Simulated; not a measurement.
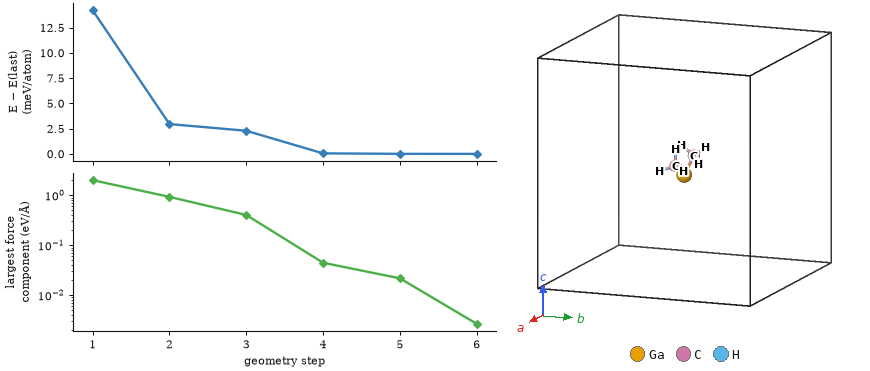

(Drawn from a calculation with the program.)

Beside the plot: the structure at the start.

History of a geometry optimisation. Only the atoms move.

```
crystal:
  lattice:
    - [15.0, 0.0, 0.0]
    - [0.0, 15.5, 0.0]
    - [0.0, 0.0, 16.0]
  atoms:
    - { symbol: Ga, position: [0.5017639711, 0.4990387734, 0.4375454681], spin: 1.0 }
    - { symbol: C, position: [0.6124829058, 0.5009447915, 0.4972037594] }
    - { symbol: H, position: [0.602709855, 0.4982710489, 0.567412112] }
    - { symbol: H, position: [0.6517542466, 0.4445136484, 0.4804824392] }
    - { symbol: H, position: [0.6511423901, 0.5571085467, 0.485310207] }
    - { symbol: C, position: [0.3838163023, 0.4996056485, 0.4989833598] }
    - { symbol: H, position: [0.3302744393, 0.5011550414, 0.4542535285] }
    - { symbol: H, position: [0.382933293, 0.4432155152, 0.5393777383] }
    - { symbol: H, position: [0.3831225967, 0.556146986, 0.5394313877] }
  symmetry: { detect: false }
basis:
  ecutwfc: 420
kpoints:
  mp_grid: { grid: [1, 1, 1] }
hamiltonian:
  xc: pbe
scf:
  occupations: { method: gaussian, width: 0.005 }
output:
  forces: true
  eigenvalues: true
  populations: true
magnetization:
  spin_polarized: true
relax:
  adjacent_minimum: "off"
  f_tol: 0.01
  max_steps: 80
```

### How did the optimisation end?

The optimisation met its thresholds at geometry 6, counting the start as the first. The energy fell by about 14 meV/atom from the first step to the last. The largest force component goes from about 2 eV/Å at the start to 2.7 × 10⁻³ eV/Å at the end.

The PBE relaxation behind this (9 atoms in its input) took 2.4 min (wall time) on one thread (processor not recorded). The program was a development build.
